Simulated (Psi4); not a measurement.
**Field calculation, with input and output: CdH₂O₂**

CdH₂O₂ (Cd(OH)2), computed with CCSD/LANL2DZ, RHF, core potentials LANL2DZ, in an applied electric field (Psi4 1.11).

The geometry comes from this level: GFN1-xTB.

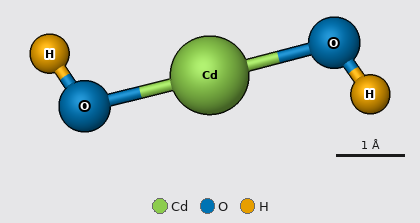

The structure (ball-and-stick view, seen at a tilt). Sticks mark near contacts. Bond lengths as drawn: Cd–O 1.91 Å and H–O 0.96 Å.

## Input (calc.in)
```
memory 1.6 GB

molecule {
  Cd     0.014030    -0.008910     0.004050
  O      0.012050     0.026000     1.916220
  H     -0.384340     0.844150     2.224620
  O     -0.022050    -0.026980    -1.908260
  H      0.380310    -0.834250    -2.236630
  units angstrom
  symmetry c1
  no_reorient
  no_com
}

set {
  basis           LANL2DZ
  scf_type        cd
  num_frozen_docc 0
  cc_type         cd
  perturb_h       true
  perturb_with    dipole
  perturb_dipole  [0.0, 0.002, 0.0]
}

energy("ccsd")
print_variables()
```

Command:
```bash
psi4 calc.in calc.out -n 1
```

## Log
```
Psi4 1.11 release

   => Loading Basis Set <=

    Name: LANL2DZ
    Role: ORBITAL
    Keyword: BASIS

    !!!  WARNING: ECP capability is in beta. Please check occupations closely.  !!!

         ---------------------------------------------------------
                                   SCF
                              RHF Reference
                        1 Threads,   1525 MiB Core
         ---------------------------------------------------------

  ==> Geometry <==

    Molecular point group: c1
    Full point group: C1

    Geometry (in Angstrom), charge = 0, multiplicity = 1:

       Center              X                  Y                   Z               Mass
    ------------   -----------------  -----------------  -----------------  -----------------
         CD           0.014030000000    -0.008910000000     0.004050000000   113.903365090000
         O            0.012050000000     0.026000000000     1.916220000000    15.994914619570
         H           -0.384340000000     0.844150000000     2.224620000000     1.007825032230
         O           -0.022050000000    -0.026980000000    -1.908260000000    15.994914619570
         H            0.380310000000    -0.834250000000    -2.236630000000     1.007825032230

  Running in c1 symmetry.

  Rotational constants: A =     10.92167  B =      0.13248  C =      0.13091 [cm^-1]
  Rotational constants: A = 327423.40631  B =   3971.50356  C =   3924.44965 [MHz]
  Nuclear repulsion =   78.160136216951855

  Charge       = 0
  Multiplicity = 1
  Electrons    = 30
  Nalpha       = 15
  Nbeta        = 15

  ==> Algorithm <==

  SCF Algorithm Type is CD.
  DIIS enabled.
  MOM disabled.
  Fractional occupation disabled.
  Guess Type is SAD.
  Energy threshold   = 1.00e-08
  Density threshold  = 1.00e-08
  Integral threshold = 1.00e-12

  ==> Primary Basis <==

  Basis Set: LANL2DZ
    Blend: LANL2DZ
    Number of shells: 20
    Number of basis functions: 42
    Number of Cartesian functions: 42
    Spherical Harmonics?: false
    Max angular momentum: 2

  Core potential: LANL2DZ
    Number of shells: 4
    Number of ECP primitives: 22
    Number of ECP core electrons: 36
    Max angular momentum: 3

  ==> Integral Setup <==

  ==> CDJK: Cholesky-decomposed J/K Matrices <==

    J tasked:                     Yes
    K tasked:                     Yes
    wK tasked:                     No
    Integrals threads:              1
    Memory [MiB]:                1144
    Algorithm:                   Core
    Integral Cache:              SAVE
    Schwarz Cutoff:             1E-12
    Cholesky tolerance:      1.00E-04
    No. Cholesky vectors:         166

  Perturbing V by 0.002000 mu(y).
  Minimum eigenvalue in the overlap matrix is 7.4221208219E-03.
  Reciprocal condition number of the overlap matrix is 1.5583839137E-03.
    Using symmetric orthogonalization.

  ==> Pre-Iterations <==

  SCF Guess: Superposition of Atomic Densities via on-the-fly atomic UHF (no occupation information).

   -------------------------
    Irrep   Nso     Nmo
   -------------------------
     A         42      42
   -------------------------
    Total      42      42
   -------------------------

  ==> Iterations <==

                        Total Energy        Delta E     RMS |[F,P]|

   @RHF iter SAD:  -196.08831397320313   -1.96088e+02   0.00000e+00
   @RHF iter   1:  -197.16703787429023   -1.07872e+00   1.75814e-02 ADIIS/DIIS
   @RHF iter   2:  -197.28879704231554   -1.21759e-01   1.41676e-02 ADIIS/DIIS
   @RHF iter   3:  -197.42719694312464   -1.38400e-01   8.87317e-04 ADIIS/DIIS
   @RHF iter   4:  -197.42865068030872   -1.45374e-03   2.70222e-04 ADIIS/DIIS
   @RHF iter   5:  -197.42881981602787   -1.69136e-04   1.00462e-04 ADIIS/DIIS
   @RHF iter   6:  -197.42885240491051   -3.25889e-05   2.32982e-05 DIIS
   @RHF iter   7:  -197.42885448008627   -2.07518e-06   6.73375e-06 DIIS
   @RHF iter   8:  -197.42885457866097   -9.85747e-08   3.72142e-06 DIIS
   @RHF iter   9:  -197.42885459931921   -2.06582e-08   6.90313e-07 DIIS
   @RHF iter  10:  -197.42885460071841   -1.39920e-09   1.35830e-07 DIIS
   @RHF iter  11:  -197.42885460078222   -6.38067e-11   3.10673e-08 DIIS
   @RHF iter  12:  -197.42885460078571   -3.49587e-12   4.54705e-09 DIIS
  Energy and wave function converged.

  ==> Post-Iterations <==

    Orbital Energies [Eh]
    ---------------------

    Doubly Occupied:

       1A    -20.513032     2A    -20.511752     3A     -1.288602
       4A     -1.269131     5A     -0.807397     6A     -0.789452
       7A     -0.787087     8A     -0.773046     9A     -0.772945
      10A     -0.606582    11A     -0.572402    12A     -0.470176
      13A     -0.459587    14A     -0.458720    15A     -0.443252

    Virtual:

      16A      0.058183    17A      0.066377    18A      0.073938
      19A      0.133534    20A      0.259114    21A      0.277631
      22A      0.314646    23A      0.358603    24A      0.366097
      25A      0.557626    26A      0.762298    27A      0.764250
      28A      0.797908    29A      0.828412    30A      0.864296
      31A      0.989136    32A      1.031056    33A      1.057478
      34A      1.157307    35A      1.162399    36A      1.324843
      37A      1.354826    38A      1.372486    39A      2.027467
      40A      2.064514    41A      3.293517    42A     19.955575

    Final Occupation by Irrep:
              A
    DOCC [    15 ]
    NA   [    15 ]
    NB   [    15 ]

  @RHF Final Energy:  -197.42885460078571

   => Energetics <=

    Nuclear Repulsion Energy =             78.1601362169518552
    One-Electron Energy =                -450.1316590273439715
    Two-Electron Energy =                 174.5426682096064042
    Total Energy =                       -197.4288546007857121

Computation Completed

Properties will be evaluated at   0.000000,   0.000000,   0.000000 [a0]

Properties computed using the SCF density matrix

 Multipole Moments:

 ------------------------------------------------------------------------------------
     Multipole            Electronic (a.u.)      Nuclear  (a.u.)        Total (a.u.)
 ------------------------------------------------------------------------------------

 L = 1.  Multiply by 2.5417464519 to convert [e a0] to [Debye]
 Dipole X            :         -0.1121600            0.1593606            0.0472006
 Dipole Y            :          0.1446303           -0.1981567           -0.0535264
 Dipole Z            :         -0.2082741            0.1894828           -0.0187913
 Magnitude           :                                                    0.0737976

 ------------------------------------------------------------------------------------

	total time  =          2 seconds =       0.03 minutes
  Constructing Basis Sets for FNOCC...

   => Loading Basis Set <=

    Name: (LANL2DZ AUX)
    Role: JKFIT
    Keyword: DF_BASIS_SCF

   => Loading Basis Set <=

    Name: (LANL2DZ AUX)
    Role: RIFIT
    Keyword: DF_BASIS_CC

        *******************************************************
        *                                                     *
        *                       DF-CCSD                       *
        *                 Density-fitted CCSD                 *
        *                                                     *
        *                                                     *
        *******************************************************

  ==> 3-index integrals <==

        Reading Cholesky vectors from disk ...
        Cholesky decomposition threshold: 1.00e-04
        Number of Cholesky vectors:            166

  ==> Memory <==

        Total memory available:              1.490 [GiB]
        CCSD memory requirements:            0.008 [GiB]
            3-index integrals:               0.002 [GiB]
            CCSD intermediates:              0.006 [GiB]

  ==> Input parameters <==

        Freeze core orbitals?                  no
        Use frozen natural orbitals?           no
        r_convergence:                  1.000e-07
        e_convergence:                  1.000e-06
        Number of DIIS vectors:                 8
        Number of frozen core orbitals:         0
        Number of active occupied orbitals:    15
        Number of active virtual orbitals:     27
        Number of frozen virtual orbitals:      0

  Begin singles and doubles coupled cluster iterations

   Iter  DIIS          Energy       d(Energy)          |d(T)|     time
      0   0 1   -0.3455286324   -0.3455286324    0.3026903751        0
      1   1 1   -0.3329264148    0.0126022175    0.0878444547        0
      2   2 1   -0.3471692232   -0.0142428084    0.0330913345        0
      3   3 1   -0.3502799745   -0.0031107513    0.0193312723        0
      4   4 1   -0.3504660404   -0.0001860659    0.0051014977        0
      5   5 1   -0.3503324362    0.0001336042    0.0019534846        0
      6   6 1   -0.3503295543    0.0000028820    0.0006756186        0
      7   7 1   -0.3503146364    0.0000149179    0.0002580766        0
      8   8 1   -0.3503084841    0.0000061523    0.0000900015        0
      9   8 2   -0.3503114988   -0.0000030147    0.0000364716        0
     10   8 3   -0.3503110150    0.0000004838    0.0000161768        1
     11   8 4   -0.3503110185   -0.0000000035    0.0000050640        0
     12   8 5   -0.3503110070    0.0000000115    0.0000016797        0
     13   8 6   -0.3503109899    0.0000000171    0.0000006611        0
     14   8 7   -0.3503109791    0.0000000108    0.0000002091        0
     15   8 8   -0.3503109811   -0.0000000020    0.0000000887        0

  CCSD iterations converged!

        T1 diagnostic:                        0.018920403450
        D1 diagnostic:                        0.072948894746

        OS MP2 correlation energy:           -0.252030579076
        SS MP2 correlation energy:           -0.093498053290
        MP2 correlation energy:              -0.345528632365
      * MP2 total energy:                  -197.774383233151

        OS CCSD correlation energy:          -0.274190099171
        SS CCSD correlation energy:          -0.076120881909
        CCSD correlation energy:             -0.350310981080
      * CCSD total energy:                 -197.779165581866

  Total time for CCSD iterations:       0.75 s (user)
                                        0.24 s (system)
                                           1 s (total)

  Time per iteration:                   0.05 s (user)
                                        0.02 s (system)
                                        0.07 s (total)

	total time  =          1 seconds =       0.02 minutes

	total time  =          1 seconds =       0.02 minutes

  Variable Map:
  ----------------------------------------------------------------------------
  "CC D1 DIAGNOSTIC"                      =>       0.072948894746
  "CC T1 DIAGNOSTIC"                      =>       0.018920403450
  "CCSD CORRELATION ENERGY"               =>      -0.350310981080
  "CCSD DOUBLES ENERGY"                   =>      -0.350310981080
  "CCSD ITERATIONS"                       =>      16.000000000000
  "CCSD OPPOSITE-SPIN CORRELATION ENERGY" =>      -0.274190099171
  "CCSD SAME-SPIN CORRELATION ENERGY"     =>      -0.076120881909
  "CCSD SINGLES ENERGY"                   =>       0.000000000000
  "CCSD TOTAL ENERGY"                     =>    -197.779165581866
  "CURRENT CORRELATION ENERGY"            =>      -0.350310981080
  "CURRENT ENERGY"                        =>    -197.779165581866
  "CURRENT REFERENCE ENERGY"              =>    -197.428854600786
  "DD SOLVATION ENERGY"                   =>       0.000000000000
  "HF KINETIC ENERGY"                     =>     191.037421235518
  "HF POTENTIAL ENERGY"                   =>    -388.466275836304
  "HF TOTAL ENERGY"                       =>    -197.428854600786
  "HF VIRIAL RATIO"                       =>       2.033456447035
  "MP2 CORRELATION ENERGY"                =>      -0.345528632365
  "MP2 DOUBLES ENERGY"                    =>      -0.345528632365
  "MP2 OPPOSITE-SPIN CORRELATION ENERGY"  =>      -0.252030579076
  "MP2 SAME-SPIN CORRELATION ENERGY"      =>      -0.093498053290
  "MP2 SINGLES ENERGY"                    =>       0.000000000000
  "MP2 TOTAL ENERGY"                      =>    -197.774383233151
  "NAUX (CC)"                             =>     166.000000000000
  "NAUX (SCF)"                            =>     166.000000000000
  "NUCLEAR REPULSION ENERGY"              =>      78.160136216952
  "ONE-ELECTRON ENERGY"                   =>    -450.131659027344
  "PCM POLARIZATION ENERGY"               =>       0.000000000000
  "PE ENERGY"                             =>       0.000000000000
  "SCF ITERATION ENERGY"                  =>    -197.428854600786
  "SCF ITERATIONS"                        =>      12.000000000000
  "SCF TOTAL ENERGY"                      =>    -197.428854600786
  "TWO-ELECTRON ENERGY"                   =>     174.542668209606

  Array Variable Map:
  ----------------------------------------------------------------------------
  "CC ALPHA-ALPHA PAIR ENERGIES"          =>      -0.000000000000 ... 0.000000000000 15 by 15
  "CC ALPHA-BETA PAIR ENERGIES"           =>      -0.000232099986 ... -0.005660865122 15 by 15
  "CC SINGLET PAIR ENERGIES"              =>      -0.000232099986 ... -0.005660865122 15 by 15
  "CC TRIPLET PAIR ENERGIES"              =>      -0.000000000000 ... 0.000000000000 15 by 15
  "CCSD ALPHA-ALPHA PAIR ENERGIES"        =>      -0.000000000000 ... 0.000000000000 15 by 15
  "CCSD ALPHA-BETA PAIR ENERGIES"         =>      -0.000232099986 ... -0.005660865122 15 by 15
  "CCSD SINGLET PAIR ENERGIES"            =>      -0.000232099986 ... -0.005660865122 15 by 15
  "CCSD TRIPLET PAIR ENERGIES"            =>      -0.000000000000 ... 0.000000000000 15 by 15
  "CURRENT DIPOLE"                        =>       0.047200573012 ... -0.018791298695 1 by 3
  "MP2 ALPHA-ALPHA PAIR ENERGIES"         =>       0.000000000000 ... 0.000000000000 15 by 15
  "MP2 ALPHA-BETA PAIR ENERGIES"          =>      -0.000251156425 ... -0.005051326206 15 by 15
  "MP2 SINGLET PAIR ENERGIES"             =>      -0.000251156425 ... -0.005051326206 15 by 15
  "MP2 TRIPLET PAIR ENERGIES"             =>       0.000000000000 ... 0.000000000000 15 by 15
  "SCF DIPOLE"                            =>       0.047200573012 ... -0.018791298695 1 by 3
  "SCF TOTAL ENERGIES"                    =>    -196.088313973203 ... -197.428854600786 1 by 13

    Psi4 run time: 0:00:03.00
```

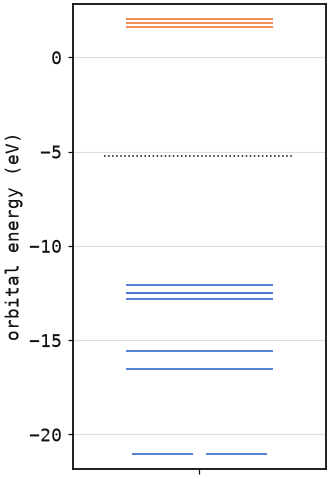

Orbital energies near the frontier (SCF reference); the dotted line parts filled from empty levels, and levels within 0.02 eV of each other stand side by side. Highest filled −12.06 eV, lowest empty 1.58 eV, 13.64 eV apart.

## Results in brief

```csv
quantity,value
outcome,converged
total energy,−197.779166 hartree
SCF energy,−197.428855 hartree
MP2 energy,−197.774383 hartree
CCSD energy,−197.779166 hartree
correlation energy,−0.350311 hartree
basis functions,42
T1 diagnostic,0.019
HOMO of the SCF reference,−12.06 eV
LUMO of the SCF reference,1.58 eV
hardware,"1 thread of Intel Xeon @ 2.50GHz (Skylake/Cascade Lake), 64 GiB of memory available, shared host"
wall time,4.8 s
peak memory,0.2 GiB
```
